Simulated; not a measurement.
The compound is WS2 (1T sheet).

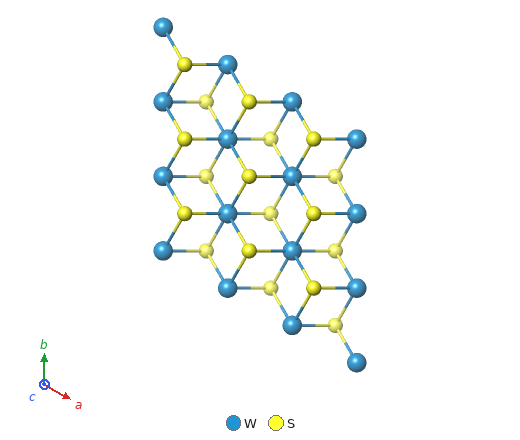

The structure (tungsten blue, sulfur yellow). 3×3×1 cells are drawn. Some periodic images of atoms are drawn too.

The cell holds 3 atoms: 1 W and 2 S. Cell: a = 3.205 Å, b = 3.205 Å, c = 29.617 Å, α = 90.0°, β = 90.0°, γ = 120.0°. Vacuum lies along c.

```
W S
1.0
     0.00000    2.26637    2.26637
     2.26637   -2.26637    0.00000
    17.09949   17.09949  -17.09949
W S
1 2
Direct
  0.00000 0.00000 0.31922
  0.33333 0.66667 0.37257
  0.66667 0.33333 0.26587
```

The structure was relaxed with PBE. The structure was generated from a model, not taken from a measurement. The runs that relaxed it are not among those shown. The program's search for lower electronic states was switched off, so nothing shows that the state found is the lowest. Spin-orbit coupling is left out unless a run names it. PAW set soft_2, made with PBE.

A constrained-RPA run (non-magnetic PBE; W t2g + anion p, bands v7 to c2, 6×6×1 mesh, medium accuracy) builds 9 functions on bands 9.9 eV wide, with 14.0 electrons in the window. The bare on-site interaction is 12.4 eV and the bare J 0.50 eV.

Question: What U and J survive the screening?

On the W t2g shell, U = 4.43 eV (36 % of the bare value), U′ = 3.65 eV, J = 0.36 eV.

The parent state is non-magnetic and the interaction static (zero frequency); U depends on the window and the orbitals, so it belongs to this model alone. Spin-orbit coupling, which is strong for atoms this heavy, is left out. A window that holds the anion p bands defines a model with explicit ligands; its U belongs to that model and is not the U of DFT+U.

Run time: 1.9 min on 8 threads of Arm Neoverse V2, shared host (SCF and constrained RPA, PBE, WS2, 3 atoms, k-mesh 9×9×1, cutoff 420 eV, screening k-mesh 6×6×1).

[Paths, hosts, dates, memory and timing lines, banners, echoed tables and standing remarks are left out of the program output.]

[Logs are printed without paths, hosts, clocks, repeated set-up lines and the standing remarks that a program may print on its own settings, such as how far it seeks lower states.]

[Runs of the session that timed out or met a known fault of the program may be left out.]

[Hosts, paths, dates, database ids (printed as entryN), source tags and the programs' standing remarks are cut or masked in the printed files.]
